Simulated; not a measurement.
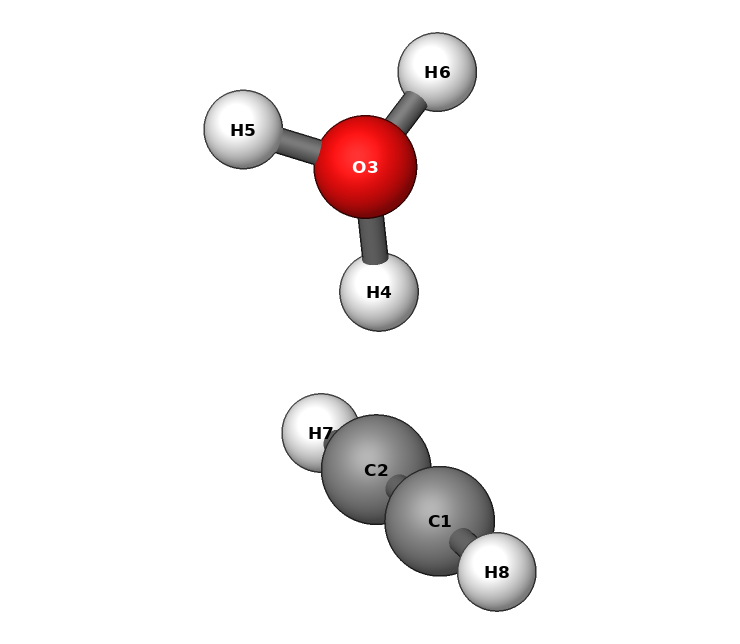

The questions are on Mulliken charges. The species has charge +1 and is a spin singlet. The geometry was computed by an optimisation with PBE0-D4/def2-TZVP. No frequency run is at hand to confirm it as a minimum. Method: RKS PBE0-D4/def2-TZVP.

Give the Mulliken charges atom by atom.

| atom | value (e) |
| --- | --- |
| C1 | −0.11 |
| C2 | −0.18 |
| O3 | −0.42 |
| H4 | 0.35 |
| H5 | 0.43 |
| H6 | 0.43 |
| H7 | 0.25 |
| H8 | 0.25 |

Mulliken values depend strongly on the basis set and can even reverse the polarity of a bond.

The PBE0-D4/def2-TZVP run behind this (8 atoms in its input) took 11 s of wall time on 2 threads of Arm Neoverse V2. The host was shared, so the time is rough. The program was a development build.
